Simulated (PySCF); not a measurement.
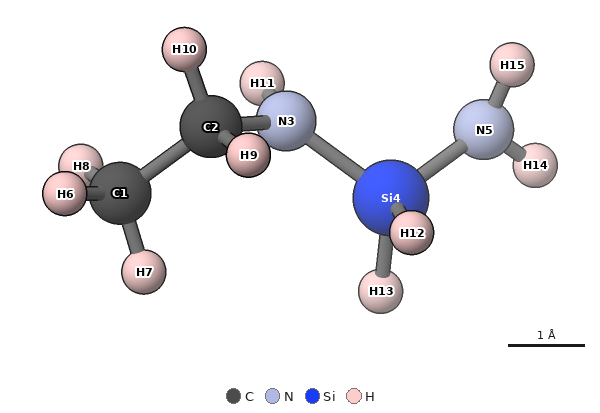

*The structure (ball-and-stick view, seen at a tilt; atoms are numbered from 1 in the order of the input).*

Bond lengths as drawn: C–C 1.52 Å, C–H 1.10 to 1.11 Å, C–N 1.44 Å, H–N 1.01 to 1.02 Å, H–Si 1.50 Å and N–Si 1.72 to 1.73 Å.

**Run report: C₂H₁₀N₂Si, NMR shielding calculation**

C₂H₁₀N₂Si, computed with GIAO WP04/pcSseg-1 NMR shielding, non-relativistic, gas phase (PySCF 2.14.0).

The geometry comes from this level: PBE0-D3(BJ)/def2-SVP. Figures and captions count atoms from 1; the log counts them from 0 in places.

Input:
```
{"job": {"kind": "nmr", "xc": "WP04", "basis": "pcSseg-1", "pop": false}, "charge": 0, "multiplicity": 1}
C     -2.258375    -0.445180    -0.379703
C     -1.235959     0.644417    -0.084487
N      0.072880     0.410541    -0.650006
Si     1.394005    -0.386498     0.124335
N      2.856531     0.254043    -0.526646
H     -3.240097    -0.204692     0.058918
H     -1.928514    -1.414120     0.027228
H     -2.397380    -0.571952    -1.465718
H     -1.122416     0.752229     1.007753
H     -1.626258     1.616615    -0.438782
H      0.098211     0.467040    -1.663457
H      1.118463    -0.175906     1.585958
H      1.542937    -1.866151    -0.088222
H      3.688763    -0.321419    -0.569799
H      3.083534     1.237910    -0.441070
```

The first line tells a small driver script what to run in PySCF; the rest is the geometry in Å.

Run on 1 CPU thread, shared host.

Launched with:
```bash
OMP_NUM_THREADS=1 python <driver script> task.json out
```

Log:
```
coarse grid: 12120 points
cycle   1  E = -489.0011454689  dE =  2.320e-01  |g| = 9.230e-01  |ddm| = 3.329e+00
cycle   2  E = -488.7406498695  dE =  2.605e-01  |g| = 1.382e+00  |ddm| = 1.999e+00
cycle   3  E = -489.1812334533  dE = -4.406e-01  |g| = 1.235e-01  |ddm| = 1.480e+00
cycle   4  E = -489.1842289250  dE = -2.995e-03  |g| = 5.475e-02  |ddm| = 1.449e-01
cycle   5  E = -489.1848900004  dE = -6.611e-04  |g| = 1.307e-02  |ddm| = 4.458e-02
cycle   6  E = -489.1849212648  dE = -3.126e-05  |g| = 5.249e-03  |ddm| = 1.336e-02
cycle   7  E = -489.1849272160  dE = -5.951e-06  |g| = 8.933e-04  |ddm| = 4.365e-03
final grid: 110048 points
cycle   8  E = -489.2184906990  dE = -3.889e-05  |g| = 8.568e-03  |ddm| = 2.328e-02
cycle   9  E = -489.2184752505  dE =  1.545e-05  |g| = 1.181e-02  |ddm| = 1.555e-02
cycle  10  E = -489.2185081305  dE = -3.288e-05  |g| = 8.684e-04  |ddm| = 9.299e-03
cycle  11  E = -489.2185082689  dE = -1.384e-07  |g| = 3.058e-04  |ddm| = 8.622e-04
cycle  12  E = -489.2185082881  dE = -1.915e-08  |g| = 5.750e-05  |ddm| = 2.367e-04
cycle  13  E = -489.2185082886  dE = -5.718e-10  |g| = 2.337e-05  |ddm| = 7.076e-05
```

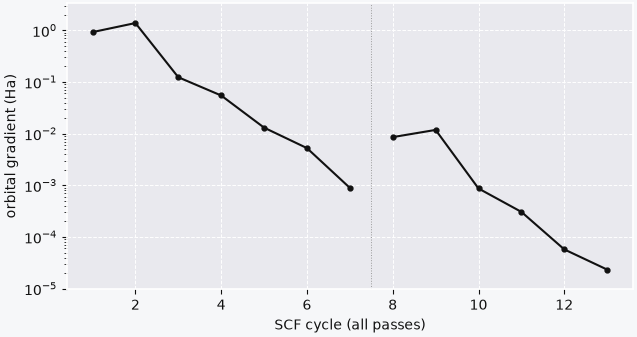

*Convergence of the self-consistent field: orbital gradient against the SCF cycle. The dotted line marks the change from a coarse to the final integration grid.*

The first 7 cycles use a coarse grid, the final grid takes over at cycle 8, and the field converges after 13 cycles in all.

```
converged SCF energy = -489.2185082886

GIAO shielding tensors (ppm)
atom      isotropic    diamagn.    paramagn.     s11        s22        s33       span
  0 C      147.936     247.780     -99.844    131.340    142.318    170.148     38.808
  1 C      129.912     243.704    -113.792    104.386    130.815    154.536     50.149
  2 N      205.945     327.003    -121.058    172.429    214.599    230.807     58.378
  3 Si     384.198     882.484    -498.286    344.634    373.567    434.394     89.759
  4 N      234.351     318.854     -84.503    196.371    251.666    255.017     58.646
  5 H       30.590      27.758       2.832     26.993     27.717     37.059     10.066
  6 H       30.580      31.292      -0.713     27.337     29.538     34.865      7.528
  7 H       30.573      29.603       0.971     27.529     29.012     35.179      7.650
  8 H       28.977      32.048      -3.071     24.450     29.361     33.120      8.669
  9 H       28.802      29.498      -0.696     23.152     28.596     34.657     11.504
 10 H       31.302      34.716      -3.414     23.367     31.212     39.326     15.959
 11 H       27.498      32.167      -4.669     24.134     26.733     31.629      7.495
 12 H       27.408      31.345      -3.937     23.652     26.273     32.298      8.646
 13 H       31.216      29.027       2.189     24.624     27.094     41.930     17.306
 14 H       31.281      31.023       0.258     24.350     28.274     41.217     16.867
```

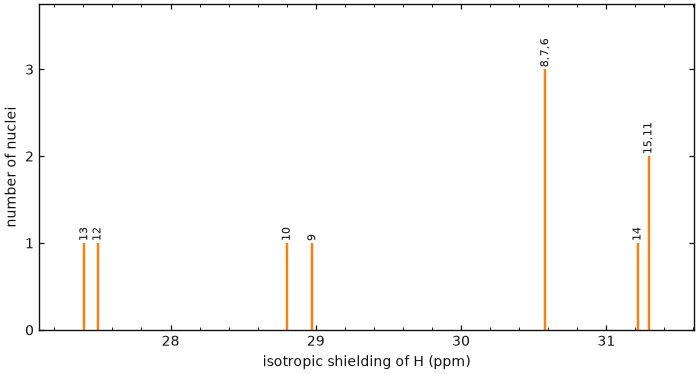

*Isotropic shieldings of the hydrogen nuclei in this fixed geometry, labelled by atom number; shielding grows to the right, so chemical shift grows to the left.*

The least shielded is H13 (27.4 ppm), the most shielded H11 (31.3 ppm).

Key numbers:

| quantity | value |
| --- | --- |
| outcome | converged |
| total energy | −489.218508 hartree |
| HOMO | −7.67 eV |
| LUMO | −0.28 eV |
| dipole moment | 0.74 D |
| isotropic shielding, C | 129.9 to 147.9 ppm |
| isotropic shielding, N | 205.9 to 234.4 ppm |
| isotropic shielding, Si | 384.2 ppm |
| isotropic shielding, H | 27.4 to 31.3 ppm |
| wall time | 12 s |
| peak memory | 0.77 GiB |

Hardware: one thread of Arm Neoverse V1. The machine was shared with other jobs.
